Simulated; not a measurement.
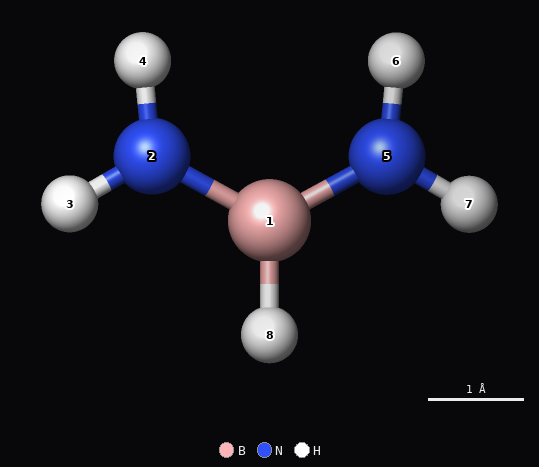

Figure 1. The structure as given in the input (ball-and-stick view, seen on its broad side; atoms are numbered from 1 in the order of the input). Bond lengths as drawn: B–H 1.20 Å, B–N 1.42 Å and H–N 1.01 Å.

Molecular dynamics, with input and output: BN2H5 (part 1 of 4)

System: BN2H5.
Method: RKS r2SCAN-D4/6-31G.

It belongs to a series of runs on one base structure; here: dynamics from the start. Figures and captions count atoms from 1; the log counts them from 0 in places.

### The input
```yaml
crystal:
  periodic: [false, false, false]
  atoms:
    - { symbol: B, position_ang: [0.079925, 0.127281, 0.056948] }
    - { symbol: "N", position_ang: [0.030206, -0.148358, 1.448021] }
    - { symbol: H, position_ang: [-0.831578, -0.087999, 1.966231] }
    - { symbol: H, position_ang: [0.830491, -0.419968, 2.001743] }
    - { symbol: "N", position_ang: [1.276219, 0.046973, -0.702256] }
    - { symbol: H, position_ang: [2.174336, -0.214445, -0.320296] }
    - { symbol: H, position_ang: [1.288425, 0.251171, -1.688708] }
    - { symbol: H, position_ang: [-0.933625, 0.445344, -0.501683] }
basis:
  gaussian: { orbitals: "6-31G" }
hamiltonian:
  xc: r2scan
  dispersion: d4
md:
  timestep: 0.25
  n_steps: 250
  ensemble: nvt_langevin
  temperature: 2000.0
  initial_velocities: maxwell_boltzmann
  seed: 338210
  friction: 0.001
```

Hardware: 1 thread of Arm Neoverse V1, 24 GiB of memory available, shared host.

Command:
```bash
dft run input.yaml --threads 1 --pin off --max-ram 2048MiB --backend cpu --events-out ev --progress --plain --runs-dir out
```

### The program's output
```
Engine: dft, aarch64-unknown-linux-gnu
Functional definition: r2SCAN
  parameter k0 = 0.174
  parameter k1 = 0.065
  parameter a1 = 4.9479
  exchange = r2scan_x(k0 = k0, k1 = k1, a1 = a1)
  correlation = r2scan_c
588 factors; integrals over basis functions are off by at most 2.3e-4 eV
mean field evaluation 1: about -3727.6503 eV, gradient 6.7e1 eV
mean field evaluation 2: about -3718.1513 eV, gradient 9.1e1 eV
mean field evaluation 4: about -3736.6950 eV, gradient 1.8e0 eV
mean field evaluation 8: about -3736.6991 eV, gradient 4.2e-2 eV
mean field -3736.69906647 eV, -137.3211578672 hartree, gradient 2.1e-5 eV, S^2 0.000000; 0 other end points of the search recorded, 0 dependent functions left out
the calculation of the forces begins
reference -3736.69907207 eV, -137.3211580728 hartree; 12, 12 occupied and 25, 25 virtual orbitals, 588 factors
md step     0: t =     0.00 fs  T =  1750.0 K  F+E_penalty+E_count = -3736.72014746 eV  E_kin = 1.809640 eV  (22 SCF iters)
these checks for a lower state are left out or cut short: starts, cluster_reference, orbital_swaps, neighbouring_geometries, increment
588 factors; integrals over basis functions are off by at most 2.3e-4 eV
mean field evaluation 16: about -3736.6932 eV, gradient 4.1e-3 eV
mean field -3736.68666633 eV, -137.3207021705 hartree, gradient 3.2e-5 eV, S^2 0.000000; 0 other end points of the search recorded, 0 dependent functions left out
the calculation of the forces begins
reference -3736.68667193 eV, -137.3207023762 hartree; 12, 12 occupied and 25, 25 virtual orbitals, 588 factors
md step     1: t =     0.25 fs  T =  1724.8 K  F+E_penalty+E_count = -3736.70774758 eV  E_kin = 1.783573 eV  (23 SCF iters)
[... from here on the SCF iterations and repeated set-up lines of each step are left out, up to the last step ...]
md step     2: t =     0.50 fs  T =  1687.1 K  F+E_penalty+E_count = -3736.67140886 eV  E_kin = 1.744639 eV  (23 SCF iters)
md step     3: t =     0.75 fs  T =  1611.6 K  F+E_penalty+E_count = -3736.61352949 eV  E_kin = 1.666519 eV  (23 SCF iters)
md step     4: t =     1.00 fs  T =  1532.6 K  F+E_penalty+E_count = -3736.53826932 eV  E_kin = 1.584812 eV  (23 SCF iters)
md step     5: t =     1.25 fs  T =  1450.4 K  F+E_penalty+E_count = -3736.45268077 eV  E_kin = 1.499862 eV  (24 SCF iters)
md step     6: t =     1.50 fs  T =  1391.9 K  F+E_penalty+E_count = -3736.36511062 eV  E_kin = 1.439313 eV  (23 SCF iters)
md step     7: t =     1.75 fs  T =  1333.4 K  F+E_penalty+E_count = -3736.28422580 eV  E_kin = 1.378831 eV  (23 SCF iters)
md step     8: t =     2.00 fs  T =  1241.7 K  F+E_penalty+E_count = -3736.21717412 eV  E_kin = 1.284012 eV  (23 SCF iters)
md step     9: t =     2.25 fs  T =  1186.1 K  F+E_penalty+E_count = -3736.16779329 eV  E_kin = 1.226536 eV  (23 SCF iters)
md step    10: t =     2.50 fs  T =  1148.8 K  F+E_penalty+E_count = -3736.13515270 eV  E_kin = 1.187995 eV  (23 SCF iters)
md step    11: t =     2.75 fs  T =  1117.3 K  F+E_penalty+E_count = -3736.11466531 eV  E_kin = 1.155429 eV  (22 SCF iters)
md step    12: t =     3.00 fs  T =  1099.7 K  F+E_penalty+E_count = -3736.09891854 eV  E_kin = 1.137197 eV  (23 SCF iters)
md step    13: t =     3.25 fs  T =  1074.6 K  F+E_penalty+E_count = -3736.08047060 eV  E_kin = 1.111245 eV  (23 SCF iters)
md step    14: t =     3.50 fs  T =  1025.3 K  F+E_penalty+E_count = -3736.05490652 eV  E_kin = 1.060212 eV  (23 SCF iters)
md step    15: t =     3.75 fs  T =   966.4 K  F+E_penalty+E_count = -3736.01853823 eV  E_kin = 0.999384 eV  (23 SCF iters)
md step    16: t =     4.00 fs  T =   913.7 K  F+E_penalty+E_count = -3735.96998743 eV  E_kin = 0.944872 eV  (23 SCF iters)
md step    17: t =     4.25 fs  T =   855.1 K  F+E_penalty+E_count = -3735.90945724 eV  E_kin = 0.884291 eV  (23 SCF iters)
md step    18: t =     4.50 fs  T =   782.2 K  F+E_penalty+E_count = -3735.83835125 eV  E_kin = 0.808861 eV  (23 SCF iters)
md step    19: t =     4.75 fs  T =   721.2 K  F+E_penalty+E_count = -3735.76022855 eV  E_kin = 0.745775 eV  (22 SCF iters)
md step    20: t =     5.00 fs  T =   630.3 K  F+E_penalty+E_count = -3735.67959113 eV  E_kin = 0.651819 eV  (24 SCF iters)
md step    21: t =     5.25 fs  T =   560.1 K  F+E_penalty+E_count = -3735.60138255 eV  E_kin = 0.579236 eV  (24 SCF iters)
md step    22: t =     5.50 fs  T =   504.7 K  F+E_penalty+E_count = -3735.52837393 eV  E_kin = 0.521907 eV  (24 SCF iters)
md step    23: t =     5.75 fs  T =   441.4 K  F+E_penalty+E_count = -3735.46428055 eV  E_kin = 0.456408 eV  (24 SCF iters)
md step    24: t =     6.00 fs  T =   395.2 K  F+E_penalty+E_count = -3735.41288604 eV  E_kin = 0.408704 eV  (24 SCF iters)
md step    25: t =     6.25 fs  T =   366.5 K  F+E_penalty+E_count = -3735.37466163 eV  E_kin = 0.379039 eV  (24 SCF iters)
md step    26: t =     6.50 fs  T =   347.3 K  F+E_penalty+E_count = -3735.35074675 eV  E_kin = 0.359185 eV  (24 SCF iters)
md step    27: t =     6.75 fs  T =   332.4 K  F+E_penalty+E_count = -3735.34247672 eV  E_kin = 0.343681 eV  (24 SCF iters)
md step    28: t =     7.00 fs  T =   340.4 K  F+E_penalty+E_count = -3735.35033004 eV  E_kin = 0.352012 eV  (23 SCF iters)
md step    29: t =     7.25 fs  T =   365.8 K  F+E_penalty+E_count = -3735.37278588 eV  E_kin = 0.378261 eV  (23 SCF iters)
md step    30: t =     7.50 fs  T =   403.6 K  F+E_penalty+E_count = -3735.40718045 eV  E_kin = 0.417353 eV  (23 SCF iters)
md step    31: t =     7.75 fs  T =   442.4 K  F+E_penalty+E_count = -3735.45216738 eV  E_kin = 0.457465 eV  (23 SCF iters)
md step    32: t =     8.00 fs  T =   478.8 K  F+E_penalty+E_count = -3735.50502174 eV  E_kin = 0.495163 eV  (23 SCF iters)
md step    33: t =     8.25 fs  T =   525.6 K  F+E_penalty+E_count = -3735.56171649 eV  E_kin = 0.543541 eV  (23 SCF iters)
md step    34: t =     8.50 fs  T =   586.8 K  F+E_penalty+E_count = -3735.61820715 eV  E_kin = 0.606849 eV  (23 SCF iters)
md step    35: t =     8.75 fs  T =   626.3 K  F+E_penalty+E_count = -3735.67002782 eV  E_kin = 0.647627 eV  (23 SCF iters)
md step    36: t =     9.00 fs  T =   668.1 K  F+E_penalty+E_count = -3735.71356160 eV  E_kin = 0.690920 eV  (23 SCF iters)
md step    37: t =     9.25 fs  T =   702.7 K  F+E_penalty+E_count = -3735.74564752 eV  E_kin = 0.726631 eV  (23 SCF iters)
md step    38: t =     9.50 fs  T =   725.2 K  F+E_penalty+E_count = -3735.76403332 eV  E_kin = 0.749866 eV  (22 SCF iters)
md step    39: t =     9.75 fs  T =   738.1 K  F+E_penalty+E_count = -3735.76822457 eV  E_kin = 0.763236 eV  (23 SCF iters)
md step    40: t =    10.00 fs  T =   734.3 K  F+E_penalty+E_count = -3735.76098892 eV  E_kin = 0.759351 eV  (23 SCF iters)
md step    41: t =    10.25 fs  T =   714.3 K  F+E_penalty+E_count = -3735.74753235 eV  E_kin = 0.738654 eV  (24 SCF iters)
md step    42: t =    10.50 fs  T =   697.4 K  F+E_penalty+E_count = -3735.73346113 eV  E_kin = 0.721159 eV  (23 SCF iters)
md step    43: t =    10.75 fs  T =   691.7 K  F+E_penalty+E_count = -3735.72471464 eV  E_kin = 0.715291 eV  (24 SCF iters)
md step    44: t =    11.00 fs  T =   700.0 K  F+E_penalty+E_count = -3735.72674677 eV  E_kin = 0.723901 eV  (24 SCF iters)
md step    45: t =    11.25 fs  T =   727.4 K  F+E_penalty+E_count = -3735.74498488 eV  E_kin = 0.752159 eV  (23 SCF iters)
md step    46: t =    11.50 fs  T =   768.8 K  F+E_penalty+E_count = -3735.78088092 eV  E_kin = 0.794960 eV  (23 SCF iters)
md step    47: t =    11.75 fs  T =   816.9 K  F+E_penalty+E_count = -3735.83040095 eV  E_kin = 0.844773 eV  (23 SCF iters)
md step    48: t =    12.00 fs  T =   860.7 K  F+E_penalty+E_count = -3735.88751744 eV  E_kin = 0.890049 eV  (23 SCF iters)
md step    49: t =    12.25 fs  T =   898.6 K  F+E_penalty+E_count = -3735.94576030 eV  E_kin = 0.929255 eV  (23 SCF iters)
md step    50: t =    12.50 fs  T =   955.6 K  F+E_penalty+E_count = -3735.99954798 eV  E_kin = 0.988175 eV  (22 SCF iters)
md step    51: t =    12.75 fs  T =  1005.8 K  F+E_penalty+E_count = -3736.04371295 eV  E_kin = 1.040036 eV  (24 SCF iters)
md step    52: t =    13.00 fs  T =  1015.7 K  F+E_penalty+E_count = -3736.07445874 eV  E_kin = 1.050326 eV  (23 SCF iters)
md step    53: t =    13.25 fs  T =  1039.7 K  F+E_penalty+E_count = -3736.09127218 eV  E_kin = 1.075158 eV  (23 SCF iters)
md step    54: t =    13.50 fs  T =  1039.2 K  F+E_penalty+E_count = -3736.09394220 eV  E_kin = 1.074638 eV  (23 SCF iters)
md step    55: t =    13.75 fs  T =  1021.1 K  F+E_penalty+E_count = -3736.08288973 eV  E_kin = 1.055871 eV  (23 SCF iters)
md step    56: t =    14.00 fs  T =  1006.8 K  F+E_penalty+E_count = -3736.06048980 eV  E_kin = 1.041070 eV  (23 SCF iters)
md step    57: t =    14.25 fs  T =   971.2 K  F+E_penalty+E_count = -3736.02996660 eV  E_kin = 1.004297 eV  (22 SCF iters)
md step    58: t =    14.50 fs  T =   945.2 K  F+E_penalty+E_count = -3735.99410749 eV  E_kin = 0.977428 eV  (23 SCF iters)
md step    59: t =    14.75 fs  T =   914.6 K  F+E_penalty+E_count = -3735.95564085 eV  E_kin = 0.945800 eV  (23 SCF iters)
md step    60: t =    15.00 fs  T =   874.0 K  F+E_penalty+E_count = -3735.91672907 eV  E_kin = 0.903756 eV  (23 SCF iters)
md step    61: t =    15.25 fs  T =   828.1 K  F+E_penalty+E_count = -3735.88048879 eV  E_kin = 0.856345 eV  (23 SCF iters)
md step    62: t =    15.50 fs  T =   802.5 K  F+E_penalty+E_count = -3735.85024073 eV  E_kin = 0.829887 eV  (24 SCF iters)
md step    63: t =    15.75 fs  T =   779.7 K  F+E_penalty+E_count = -3735.82820344 eV  E_kin = 0.806270 eV  (23 SCF iters)
md step    64: t =    16.00 fs  T =   775.6 K  F+E_penalty+E_count = -3735.81520245 eV  E_kin = 0.801998 eV  (23 SCF iters)
md step    65: t =    16.25 fs  T =   752.6 K  F+E_penalty+E_count = -3735.80959295 eV  E_kin = 0.778252 eV  (23 SCF iters)
md step    66: t =    16.50 fs  T =   770.7 K  F+E_penalty+E_count = -3735.81050901 eV  E_kin = 0.797010 eV  (23 SCF iters)
md step    67: t =    16.75 fs  T =   769.7 K  F+E_penalty+E_count = -3735.81814348 eV  E_kin = 0.795947 eV  (23 SCF iters)
md step    68: t =    17.00 fs  T =   782.4 K  F+E_penalty+E_count = -3735.83259124 eV  E_kin = 0.809029 eV  (23 SCF iters)
md step    69: t =    17.25 fs  T =   810.8 K  F+E_penalty+E_count = -3735.85223575 eV  E_kin = 0.838405 eV  (23 SCF iters)
md step    70: t =    17.50 fs  T =   826.0 K  F+E_penalty+E_count = -3735.87392201 eV  E_kin = 0.854103 eV  (23 SCF iters)
md step    71: t =    17.75 fs  T =   833.0 K  F+E_penalty+E_count = -3735.89403169 eV  E_kin = 0.861421 eV  (23 SCF iters)
md step    72: t =    18.00 fs  T =   866.1 K  F+E_penalty+E_count = -3735.91036488 eV  E_kin = 0.895664 eV  (23 SCF iters)
md step    73: t =    18.25 fs  T =   885.7 K  F+E_penalty+E_count = -3735.92068921 eV  E_kin = 0.915918 eV  (23 SCF iters)
md step    74: t =    18.50 fs  T =   889.6 K  F+E_penalty+E_count = -3735.92251458 eV  E_kin = 0.919895 eV  (23 SCF iters)
md step    75: t =    18.75 fs  T =   858.6 K  F+E_penalty+E_count = -3735.91461645 eV  E_kin = 0.887863 eV  (23 SCF iters)
md step    76: t =    19.00 fs  T =   827.6 K  F+E_penalty+E_count = -3735.89593207 eV  E_kin = 0.855845 eV  (23 SCF iters)
md step    77: t =    19.25 fs  T =   800.9 K  F+E_penalty+E_count = -3735.86635624 eV  E_kin = 0.828193 eV  (22 SCF iters)
md step    78: t =    19.50 fs  T =   781.6 K  F+E_penalty+E_count = -3735.82801291 eV  E_kin = 0.808219 eV  (23 SCF iters)
md step    79: t =    19.75 fs  T =   731.0 K  F+E_penalty+E_count = -3735.78515424 eV  E_kin = 0.755949 eV  (23 SCF iters)
md step    80: t =    20.00 fs  T =   701.8 K  F+E_penalty+E_count = -3735.74364244 eV  E_kin = 0.725744 eV  (24 SCF iters)
md step    81: t =    20.25 fs  T =   672.5 K  F+E_penalty+E_count = -3735.70905951 eV  E_kin = 0.695397 eV  (24 SCF iters)
md step    82: t =    20.50 fs  T =   653.4 K  F+E_penalty+E_count = -3735.68692678 eV  E_kin = 0.675694 eV  (24 SCF iters)
md step    83: t =    20.75 fs  T =   646.4 K  F+E_penalty+E_count = -3735.68169818 eV  E_kin = 0.668384 eV  (24 SCF iters)
md step    84: t =    21.00 fs  T =   657.0 K  F+E_penalty+E_count = -3735.69518482 eV  E_kin = 0.679430 eV  (24 SCF iters)
md step    85: t =    21.25 fs  T =   674.4 K  F+E_penalty+E_count = -3735.72415262 eV  E_kin = 0.697368 eV  (22 SCF iters)
md step    86: t =    21.50 fs  T =   730.8 K  F+E_penalty+E_count = -3735.76491272 eV  E_kin = 0.755666 eV  (23 SCF iters)
md step    87: t =    21.75 fs  T =   790.2 K  F+E_penalty+E_count = -3735.81099724 eV  E_kin = 0.817162 eV  (23 SCF iters)
md step    88: t =    22.00 fs  T =   846.9 K  F+E_penalty+E_count = -3735.85504311 eV  E_kin = 0.875811 eV  (23 SCF iters)
md step    89: t =    22.25 fs  T =   859.8 K  F+E_penalty+E_count = -3735.89265092 eV  E_kin = 0.889105 eV  (23 SCF iters)
md step    90: t =    22.50 fs  T =   876.0 K  F+E_penalty+E_count = -3735.92029131 eV  E_kin = 0.905823 eV  (23 SCF iters)
md step    91: t =    22.75 fs  T =   902.0 K  F+E_penalty+E_count = -3735.93623916 eV  E_kin = 0.932747 eV  (23 SCF iters)
md step    92: t =    23.00 fs  T =   905.9 K  F+E_penalty+E_count = -3735.93991695 eV  E_kin = 0.936766 eV  (23 SCF iters)
md step    93: t =    23.25 fs  T =   885.3 K  F+E_penalty+E_count = -3735.93291323 eV  E_kin = 0.915484 eV  (24 SCF iters)
md step    94: t =    23.50 fs  T =   869.4 K  F+E_penalty+E_count = -3735.91718207 eV  E_kin = 0.898995 eV  (24 SCF iters)
md step    95: t =    23.75 fs  T =   842.4 K  F+E_penalty+E_count = -3735.89481041 eV  E_kin = 0.871072 eV  (24 SCF iters)
md step    96: t =    24.00 fs  T =   820.9 K  F+E_penalty+E_count = -3735.86894898 eV  E_kin = 0.848894 eV  (22 SCF iters)
md step    97: t =    24.25 fs  T =   784.7 K  F+E_penalty+E_count = -3735.84207302 eV  E_kin = 0.811488 eV  (24 SCF iters)
md step    98: t =    24.50 fs  T =   763.9 K  F+E_penalty+E_count = -3735.81789087 eV  E_kin = 0.789922 eV  (24 SCF iters)
md step    99: t =    24.75 fs  T =   741.6 K  F+E_penalty+E_count = -3735.79948782 eV  E_kin = 0.766832 eV  (23 SCF iters)
md step   100: t =    25.00 fs  T =   728.2 K  F+E_penalty+E_count = -3735.78745752 eV  E_kin = 0.753004 eV  (24 SCF iters)
md step   101: t =    25.25 fs  T =   723.6 K  F+E_penalty+E_count = -3735.78305646 eV  E_kin = 0.748238 eV  (23 SCF iters)
md step   102: t =    25.50 fs  T =   726.9 K  F+E_penalty+E_count = -3735.78772465 eV  E_kin = 0.751635 eV  (23 SCF iters)
md step   103: t =    25.75 fs  T =   738.4 K  F+E_penalty+E_count = -3735.80141901 eV  E_kin = 0.763573 eV  (23 SCF iters)
md step   104: t =    26.00 fs  T =   766.0 K  F+E_penalty+E_count = -3735.82435932 eV  E_kin = 0.792063 eV  (23 SCF iters)
md step   105: t =    26.25 fs  T =   802.6 K  F+E_penalty+E_count = -3735.85616327 eV  E_kin = 0.829969 eV  (23 SCF iters)
md step   106: t =    26.50 fs  T =   858.4 K  F+E_penalty+E_count = -3735.89532891 eV  E_kin = 0.887658 eV  (23 SCF iters)
md step   107: t =    26.75 fs  T =   899.2 K  F+E_penalty+E_count = -3735.93926160 eV  E_kin = 0.929873 eV  (23 SCF iters)
md step   108: t =    27.00 fs  T =   968.4 K  F+E_penalty+E_count = -3735.98431445 eV  E_kin = 1.001427 eV  (23 SCF iters)
md step   109: t =    27.25 fs  T =  1015.2 K  F+E_penalty+E_count = -3736.02667949 eV  E_kin = 1.049751 eV  (23 SCF iters)
md step   110: t =    27.50 fs  T =  1055.7 K  F+E_penalty+E_count = -3736.06303737 eV  E_kin = 1.091632 eV  (23 SCF iters)
md step   111: t =    27.75 fs  T =  1083.4 K  F+E_penalty+E_count = -3736.09078921 eV  E_kin = 1.120361 eV  (23 SCF iters)
md step   112: t =    28.00 fs  T =  1103.6 K  F+E_penalty+E_count = -3736.10694535 eV  E_kin = 1.141188 eV  (23 SCF iters)
md step   113: t =    28.25 fs  T =  1091.1 K  F+E_penalty+E_count = -3736.10896084 eV  E_kin = 1.128268 eV  (23 SCF iters)
md step   114: t =    28.50 fs  T =  1065.0 K  F+E_penalty+E_count = -3736.09588540 eV  E_kin = 1.101298 eV  (23 SCF iters)
md step   115: t =    28.75 fs  T =  1047.9 K  F+E_penalty+E_count = -3736.06893823 eV  E_kin = 1.083651 eV  (23 SCF iters)
md step   116: t =    29.00 fs  T =   991.8 K  F+E_penalty+E_count = -3736.03284427 eV  E_kin = 1.025637 eV  (23 SCF iters)
md step   117: t =    29.25 fs  T =   950.5 K  F+E_penalty+E_count = -3735.99526355 eV  E_kin = 0.982913 eV  (23 SCF iters)
md step   118: t =    29.50 fs  T =   922.2 K  F+E_penalty+E_count = -3735.96340767 eV  E_kin = 0.953594 eV  (23 SCF iters)
md step   119: t =    29.75 fs  T =   910.5 K  F+E_penalty+E_count = -3735.94333452 eV  E_kin = 0.941581 eV  (24 SCF iters)
md step   120: t =    30.00 fs  T =   918.4 K  F+E_penalty+E_count = -3735.94095797 eV  E_kin = 0.949691 eV  (23 SCF iters)
md step   121: t =    30.25 fs  T =   915.9 K  F+E_penalty+E_count = -3735.95752543 eV  E_kin = 0.947107 eV  (23 SCF iters)
md step   122: t =    30.50 fs  T =   952.6 K  F+E_penalty+E_count = -3735.98983927 eV  E_kin = 0.985026 eV  (23 SCF iters)
md step   123: t =    30.75 fs  T =   993.4 K  F+E_penalty+E_count = -3736.03262090 eV  E_kin = 1.027268 eV  (23 SCF iters)
md step   124: t =    31.00 fs  T =  1024.1 K  F+E_penalty+E_count = -3736.07858942 eV  E_kin = 1.058995 eV  (23 SCF iters)
md step   125: t =    31.25 fs  T =  1030.4 K  F+E_penalty+E_count = -3736.11874110 eV  E_kin = 1.065559 eV  (23 SCF iters)
md step   126: t =    31.50 fs  T =  1038.3 K  F+E_penalty+E_count = -3736.14546233 eV  E_kin = 1.073659 eV  (23 SCF iters)
md step   127: t =    31.75 fs  T =  1036.0 K  F+E_penalty+E_count = -3736.15395874 eV  E_kin = 1.071288 eV  (23 SCF iters)
md step   128: t =    32.00 fs  T =  1024.6 K  F+E_penalty+E_count = -3736.14299341 eV  E_kin = 1.059467 eV  (23 SCF iters)
md step   129: t =    32.25 fs  T =  1009.7 K  F+E_penalty+E_count = -3736.11427359 eV  E_kin = 1.044075 eV  (23 SCF iters)
md step   130: t =    32.50 fs  T =   958.2 K  F+E_penalty+E_count = -3736.07051505 eV  E_kin = 0.990870 eV  (23 SCF iters)
md step   131: t =    32.75 fs  T =   901.7 K  F+E_penalty+E_count = -3736.01602219 eV  E_kin = 0.932390 eV  (23 SCF iters)
md step   132: t =    33.00 fs  T =   844.0 K  F+E_penalty+E_count = -3735.95619545 eV  E_kin = 0.872762 eV  (23 SCF iters)
md step   133: t =    33.25 fs  T =   791.3 K  F+E_penalty+E_count = -3735.89542350 eV  E_kin = 0.818216 eV  (24 SCF iters)
```

Time and hardware: the r2SCAN-D4/6-31G dynamics run behind this (8 atoms in its input) took 6.7 min of wall time on one thread of Arm Neoverse V1. The machine was shared with other jobs. The program was a development build.
